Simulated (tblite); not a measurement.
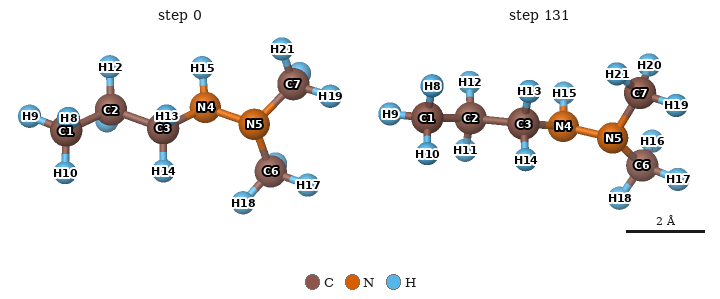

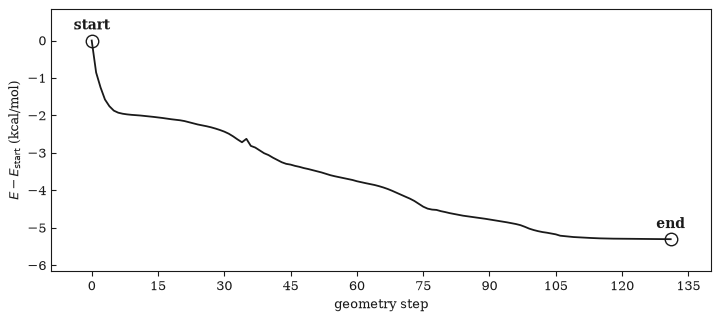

First and last geometry of a relaxation of C$_{5}$H$_{14}$N$_{2}$, with the history of the run. The picture is a ball-and-stick view, seen face on.

Level of theory: tblite 0.8.0, GFN2-xTB geometry optimisation, gas phase. 

Read the history and describe the run.

Answer. It converged. The energy falls by 5.30 kcal/mol in 131 geometry steps. H21 moves most after the best rigid fit: 1.14 Å. By element the largest moves are H 1.14 Å, C 0.62 Å, N 0.51 Å. Among the contacts that change: N4–N5 1.461 → 1.414 Å, N5–C6 1.479 → 1.449 Å, C3–N4 1.466 → 1.449 Å, C2–H12 1.108 → 1.093 Å. Among the angles between lasting bonds that change: C3–N4–N5 108.2° → 113.1°, C3–N4–H15 106.7° → 110.5°, N4–C3–H14 110.3° → 106.6°. Among other motions, groups turn about N4–N5 by about 65°. The run took 0.82 s on 1 thread of Arm Neoverse V1, with other jobs on the host.

```csv
step,"E − E(0), kcal/mol"
0,0.00
1,-0.85
2,-1.25
3,-1.57
4,-1.75
5,-1.87
6,-1.93
7,-1.95
8,-1.97
9,-1.98
10,-1.99
16,-2.07
23,-2.21
29,-2.39
35,-2.62
42,-3.19
48,-3.40
55,-3.62
61,-3.78
67,-3.96
74,-4.36
80,-4.58
86,-4.71
93,-4.83
99,-5.02
106,-5.21
112,-5.26
118,-5.29
125,-5.30
131,-5.30
```
